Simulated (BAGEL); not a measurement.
# One shape, several levels: doublet C3H6O+

Aim: a comparison of 4 runs (ROHF/6-31G*, UHF/6-31G*, ROHF/cc-pVDZ, UHF/cc-pVDZ) of doublet C3H6O+. 

The calculation is run with BAGEL 1.2.2.

### 1 Starting point

C3H6O+ has 10 atoms, charge +1, and is taken as a doublet. As SMILES of the parent species, `CCC=O`. The coordinates come from a PBE0-D4/def2-TZVP relaxation. That shape belongs to the parent species and isn't relaxed for this state.

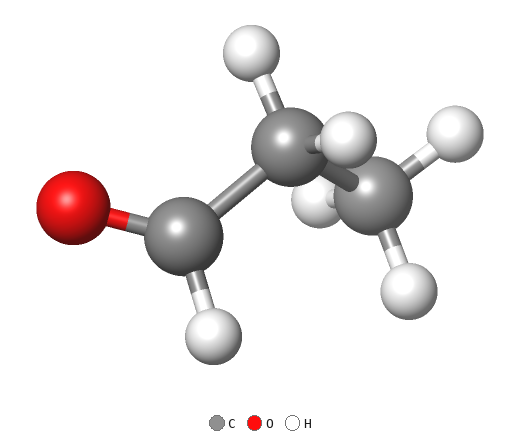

The structure, seen from a chosen angle (carbon grey, oxygen red, hydrogen white).

### 2 A single-point energy at ROHF/6-31G(d) (density fitting with cc-pvqz-jkfit, spherical functions) (run 1)

Input file hf.json:

```json
{ "bagel": [

{
  "title": "molecule",
  "basis": "6-31gs.json",
  "df_basis": "cc-pvqz-jkfit",
  "angstrom": true,
  "geometry": [
    { "atom": "C", "xyz": [      -0.707700,       0.551310,       0.734520 ] },
    { "atom": "C", "xyz": [       0.009990,      -0.611320,       0.059310 ] },
    { "atom": "C", "xyz": [       0.904630,      -0.138160,      -1.046290 ] },
    { "atom": "O", "xyz": [       0.876860,      -0.536860,      -2.177460 ] },
    { "atom": "H", "xyz": [      -1.291210,       0.203260,       1.587990 ] },
    { "atom": "H", "xyz": [       0.002580,       1.297550,       1.100060 ] },
    { "atom": "H", "xyz": [      -1.389300,       1.048470,       0.041120 ] },
    { "atom": "H", "xyz": [      -0.687970,      -1.346680,      -0.344940 ] },
    { "atom": "H", "xyz": [       0.650120,      -1.119310,       0.792320 ] },
    { "atom": "H", "xyz": [       1.632020,       0.651720,      -0.746620 ] }
  ]
},

{
  "title": "rohf",
  "charge": 1,
  "nopen": 1
},

{
  "title": "print",
  "file": "orbitals.molden",
  "orbitals": true
}

]}
```

The basis set 6-31G* is read from a file made from the Basis Set Exchange's data (not shown).

On the command line:

```bash
$ BAGEL_NUM_THREADS=1 BAGEL hf.json > hf.out
```

Output:

```text
* using 1 threads per process

  ===============================================================
  ===============================================================

  *** Geometry ***

  { "atom" : "C", "xyz" : [     -1.337359,      1.041825,      1.388042 ] },
  { "atom" : "C", "xyz" : [      0.018878,     -1.155227,      0.112080 ] },
  { "atom" : "C", "xyz" : [      1.709503,     -0.261085,     -1.977202 ] },
  { "atom" : "O", "xyz" : [      1.657025,     -1.014518,     -4.114803 ] },
  { "atom" : "H", "xyz" : [     -2.440033,      0.384106,      3.000866 ] },
  { "atom" : "H", "xyz" : [      0.004875,      2.452014,      2.078812 ] },
  { "atom" : "H", "xyz" : [     -2.625397,      1.981321,      0.077706 ] },
  { "atom" : "H", "xyz" : [     -1.300075,     -2.544856,     -0.651842 ] },
  { "atom" : "H", "xyz" : [      1.228549,     -2.115189,      1.497268 ] },
  { "atom" : "H", "xyz" : [      3.084071,      1.231572,     -1.410907 ] },

  Number of auxiliary basis functions:      730

  Since a DF basis is specified, we compute 2- and 3-index integrals:
    o Being stored without compression. Storage requirement is 0.027 GB

  Number of basis functions:       68
  Number of electrons      :       32

    * METHOD: MOLECULE                             0.56

  *** Open-shell HF ***

  === Nuclear Repulsion ===
   117.0651892294

      * DIIS with orbital gradients will be used.

  === ROHF iteration (6-31gs.json) ===
      0       -191.37588330          0.04630759           0.15
      1       -191.44614006          0.04494119           0.15
      2       -191.47190883          0.03943274           0.14
      3       -191.60092376          0.00528906           0.15
      4       -191.61135925          0.00356906           0.14
      5       -191.61862846          0.00218130           0.14
[... 16 lines of this table left out ...]
     22       -191.62279805          0.00000001           0.14
     23       -191.62279805          0.00000001           0.14
    * SCF iteration converged.

    * S^2 (ROHF) is 0.7500

    * Permanent dipole moment:
           (   -0.729495,    -0.115683,    -0.009896) a.u.

    * METHOD: ROHF                                 3.69

    * METHOD: PRINT                                0.01

  ===============================================================
```

Wall time 4.5 s (1 thread of Arm Neoverse V1, shared host).

### 3 The energy at UHF/6-31G(d) (density fitting with cc-pvqz-jkfit, spherical functions) (run 2)

Input file input.json:

```json
{ "bagel" : [

{
  "title" : "molecule",
  "basis" : "6-31gs.json",
  "df_basis" : "cc-pvqz-jkfit",
  "angstrom" : "true",
  "geometry" : [
    { "atom" : "C", "xyz" : [   -0.707700,    0.551310,    0.734520 ] },
    { "atom" : "C", "xyz" : [    0.009990,   -0.611320,    0.059310 ] },
    { "atom" : "C", "xyz" : [    0.904630,   -0.138160,   -1.046290 ] },
    { "atom" : "O", "xyz" : [    0.876860,   -0.536860,   -2.177460 ] },
    { "atom" : "H", "xyz" : [   -1.291210,    0.203260,    1.587990 ] },
    { "atom" : "H", "xyz" : [    0.002580,    1.297550,    1.100060 ] },
    { "atom" : "H", "xyz" : [   -1.389300,    1.048470,    0.041120 ] },
    { "atom" : "H", "xyz" : [   -0.687970,   -1.346680,   -0.344940 ] },
    { "atom" : "H", "xyz" : [    0.650120,   -1.119310,    0.792320 ] },
    { "atom" : "H", "xyz" : [    1.632020,    0.651720,   -0.746620 ] }
  ]
},
{
  "title" : "uhf",
  "charge" : 1,
  "nopen" : 1
},
{
  "title" : "print",
  "file" : "orbitals.molden",
  "orbitals" : "true"
}

]}
```

The basis set 6-31G* is read from a file made from the Basis Set Exchange's data (not shown).

On the command line:

```bash
$ BAGEL_NUM_THREADS=1 BAGEL input.json > input.out
```

Output:

```text
* using 1 threads per process

  ===============================================================
  ===============================================================

  *** Geometry ***

  { "atom" : "C", "xyz" : [     -1.337359,      1.041825,      1.388042 ] },
  { "atom" : "C", "xyz" : [      0.018878,     -1.155227,      0.112080 ] },
  { "atom" : "C", "xyz" : [      1.709503,     -0.261085,     -1.977202 ] },
  { "atom" : "O", "xyz" : [      1.657025,     -1.014518,     -4.114803 ] },
  { "atom" : "H", "xyz" : [     -2.440033,      0.384106,      3.000866 ] },
  { "atom" : "H", "xyz" : [      0.004875,      2.452014,      2.078812 ] },
  { "atom" : "H", "xyz" : [     -2.625397,      1.981321,      0.077706 ] },
  { "atom" : "H", "xyz" : [     -1.300075,     -2.544856,     -0.651842 ] },
  { "atom" : "H", "xyz" : [      1.228549,     -2.115189,      1.497268 ] },
  { "atom" : "H", "xyz" : [      3.084071,      1.231572,     -1.410907 ] },

  Number of auxiliary basis functions:      730

  Since a DF basis is specified, we compute 2- and 3-index integrals:
    o Being stored without compression. Storage requirement is 0.027 GB

  Number of basis functions:       68
  Number of electrons      :       32

    * METHOD: MOLECULE                             0.56

  *** Open-shell HF ***

  === Nuclear Repulsion ===
   117.0651892294

      * DIIS with orbital gradients will be used.

  === UHF iteration (6-31gs.json) ===
      0       -191.37588330          0.04630759           0.15
      1       -191.45944223          0.04397756           0.15
      2       -191.49616238          0.03721543           0.14
      3       -191.61030159          0.00468092           0.15
      4       -191.62114351          0.00314380           0.15
      5       -191.62747801          0.00172883           0.15
[... 19 lines of this table left out ...]
     25       -191.62987375          0.00000001           0.15
     26       -191.62987375          0.00000001           0.15
    * SCF iteration converged.

    * S^2 (UHF) is 0.7772

    * Permanent dipole moment:
           (   -0.726022,    -0.114492,    -0.012742) a.u.

    * METHOD: UHF                                  4.16

    * METHOD: PRINT                                0.01

  ===============================================================
```

Wall time 5.1 s (1 thread of Arm Neoverse V1, shared host).

Run 3 isn't shown in full; the table further down has it.

### 4 The energy at UHF/cc-pVDZ (density fitting with cc-pvqz-jkfit) (run 4)

Input file job.json:

```json
{ "bagel" : [

{
  "title" : "molecule",
  "basis" : "cc-pvdz.json",
  "df_basis" : "cc-pvqz-jkfit",
  "angstrom" : "true",
  "geometry" : [
    { "atom" : "C", "xyz" : [   -0.707700,    0.551310,    0.734520 ] },
    { "atom" : "C", "xyz" : [    0.009990,   -0.611320,    0.059310 ] },
    { "atom" : "C", "xyz" : [    0.904630,   -0.138160,   -1.046290 ] },
    { "atom" : "O", "xyz" : [    0.876860,   -0.536860,   -2.177460 ] },
    { "atom" : "H", "xyz" : [   -1.291210,    0.203260,    1.587990 ] },
    { "atom" : "H", "xyz" : [    0.002580,    1.297550,    1.100060 ] },
    { "atom" : "H", "xyz" : [   -1.389300,    1.048470,    0.041120 ] },
    { "atom" : "H", "xyz" : [   -0.687970,   -1.346680,   -0.344940 ] },
    { "atom" : "H", "xyz" : [    0.650120,   -1.119310,    0.792320 ] },
    { "atom" : "H", "xyz" : [    1.632020,    0.651720,   -0.746620 ] }
  ]
},
{ "title" : "uhf", "charge" : 1, "nopen" : 1 },
{ "title" : "print", "file" : "orbitals.molden", "orbitals" : "true" }

]}
```

The basis set cc-pVDZ is read from a file made from the Basis Set Exchange's data (not shown).

On the command line:

```bash
$ BAGEL_NUM_THREADS=1 BAGEL job.json > job.out
```

Output:

```text
* using 1 threads per process

  ===============================================================
  ===============================================================

  *** Geometry ***

  { "atom" : "C", "xyz" : [     -1.337359,      1.041825,      1.388042 ] },
  { "atom" : "C", "xyz" : [      0.018878,     -1.155227,      0.112080 ] },
  { "atom" : "C", "xyz" : [      1.709503,     -0.261085,     -1.977202 ] },
  { "atom" : "O", "xyz" : [      1.657025,     -1.014518,     -4.114803 ] },
  { "atom" : "H", "xyz" : [     -2.440033,      0.384106,      3.000866 ] },
  { "atom" : "H", "xyz" : [      0.004875,      2.452014,      2.078812 ] },
  { "atom" : "H", "xyz" : [     -2.625397,      1.981321,      0.077706 ] },
  { "atom" : "H", "xyz" : [     -1.300075,     -2.544856,     -0.651842 ] },
  { "atom" : "H", "xyz" : [      1.228549,     -2.115189,      1.497268 ] },
  { "atom" : "H", "xyz" : [      3.084071,      1.231572,     -1.410907 ] },

  Number of auxiliary basis functions:      730

  Since a DF basis is specified, we compute 2- and 3-index integrals:
    o Being stored without compression. Storage requirement is 0.043 GB

  Number of basis functions:       86
  Number of electrons      :       32

    * METHOD: MOLECULE                             0.60

  *** Open-shell HF ***

  === Nuclear Repulsion ===
   117.0651892294

      * DIIS with orbital gradients will be used.

  === UHF iteration (cc-pvdz.json) ===
      0       -191.40122998          0.03198293           0.20
      1       -191.51554380          0.02655801           0.20
      2       -191.55271381          0.02109517           0.20
      3       -191.63163097          0.00370170           0.20
      4       -191.64094189          0.00234295           0.20
      5       -191.64672829          0.00131985           0.20
[... 19 lines of this table left out ...]
     25       -191.64903314          0.00000001           0.19
     26       -191.64903314          0.00000001           0.19
    * SCF iteration converged.

    * S^2 (UHF) is 0.7771

    * Permanent dipole moment:
           (   -0.702644,    -0.122770,    -0.029242) a.u.

    * METHOD: UHF                                  5.49

    * METHOD: PRINT                                0.02

  ===============================================================
```

Wall time 6.3 s (1 thread of Arm Neoverse V1, shared host).

### 5 Overview of the runs

```tsv
run	level	energy (Eh)	⟨S²⟩	wall time
1	ROHF/6-31G* (density fitting with cc-pvqz-jkfit, spherical functions)	-191.622798	0.750	4.5 s
2	UHF/6-31G* (density fitting with cc-pvqz-jkfit, spherical functions)	-191.629874	0.777	5.1 s
3	ROHF/cc-pVDZ (density fitting with cc-pvqz-jkfit)	-191.641792	0.750	6 s
4	UHF/cc-pVDZ (density fitting with cc-pvqz-jkfit)	-191.649033	0.777	6.3 s
```

### 6 Outcome

| quantity | value |
| --- | --- |
| run 4: total energy | -191.64903 Eh |
| run 4: ⟨S²⟩ | 0.777 |

In words: Over the runs the total energy spans 0.714 eV. All runs together took 22 s, the longest 6.3 s.
